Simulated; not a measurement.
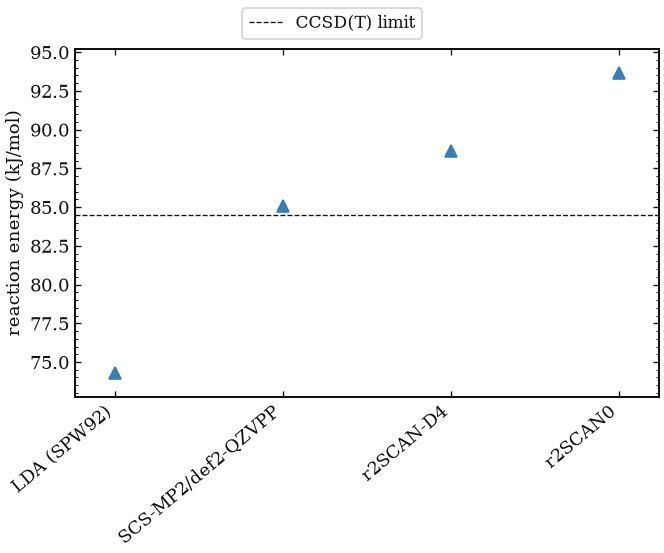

Electronic reaction energy of GaH₂Br ([GaH2][Br]) + NH₃ (N) → GaNH₄ ([NH2][GaH2]) + HBr (Br) (SMILES in brackets) at several levels (functionals in def2-TZVPP unless a basis is named), isolated molecules at PBE0-D4 triple-zeta geometries, minima by their frequencies, no zero-point or thermal terms. The line is frozen-core CCSD(T) at the basis limit (MP2 extrapolated from triple and quadruple zeta, plus CCSD(T) less MP2 in a smaller set). No dispersion term is added to r2SCAN0. The distance of SCS-MP2/def2-QZVPP to the limit includes basis error.

Q: Which level comes closest to the line (CCSD(T) limit), and which misses most?

A: Closest SCS-MP2/def2-QZVPP (85.1 kJ/mol), against 84.5 kJ/mol; farthest LDA (SPW92) (74.3 kJ/mol).

Q: What do zero-point energy and temperature add?

A: Zero-point change −9.6 kJ/mol; at 298.15 K and 1 bar the CCSD(T) limit plus thermal terms gives an enthalpy of reaction of 74.6 and a free energy of 76.4 kJ/mol (harmonic PBE0-D4 modes, ideal gas).

Known limits of this run: no scalar relativity up to krypton; outer-core shells are correlated without core-valence functions, which makes the correlated values less sure.
